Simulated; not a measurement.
# 2H-WS₂ bilayer, 2H (AA'): electron bands in an electric field

2H-WS₂ bilayer, 2H (AA'); a = 3.172 Å in the plane. Calculated with the r²SCAN functional (a plane-wave cutoff of 500 eV and 18 × 18 × 1 k-points). The field stands at right angles to the layer. Each panel has its zero at its own valence-band top.

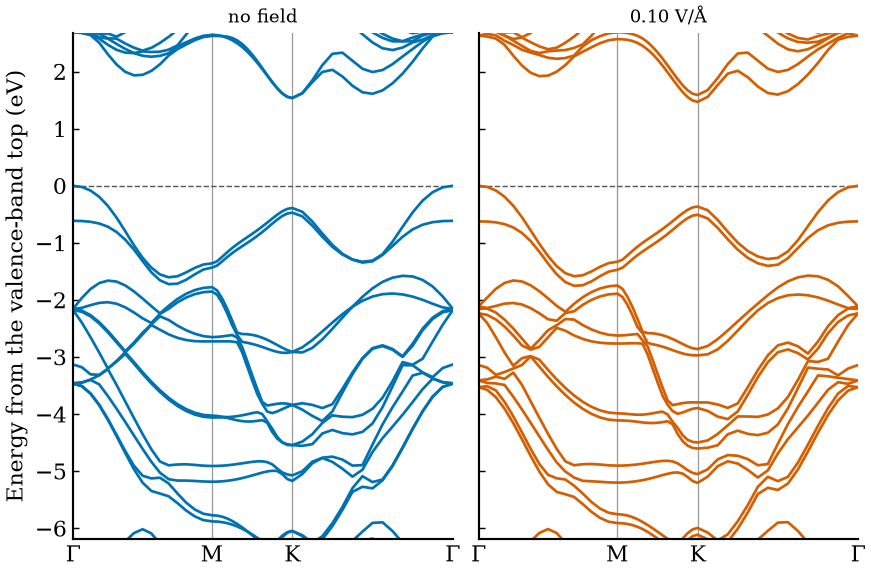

| field | gap on the path (eV) | smallest vertical gap (eV) | valence top | conduction bottom |
| --- | --- | --- | --- | --- |
| no field | 1.54 | 1.93 | Γ | K |
| 0.10 V/Å | 1.47 | 1.83 | Γ | K |

The gap on this path is largest with no field, 1.54 eV, and smallest with 0.10 V/Å, 1.47 eV. Spin–orbit coupling is left out.

Wall times of the underlying runs (r2SCAN-D4, WS2, 6 atoms, k-mesh 18×18×1, cutoff 500 eV), all on 4 threads of Arm Neoverse V1, shared host:

| run | wall time |
| --- | --- |
| SCF, bands and DOS | 44 s |
| SCF and bands (altered settings) | 32 s |
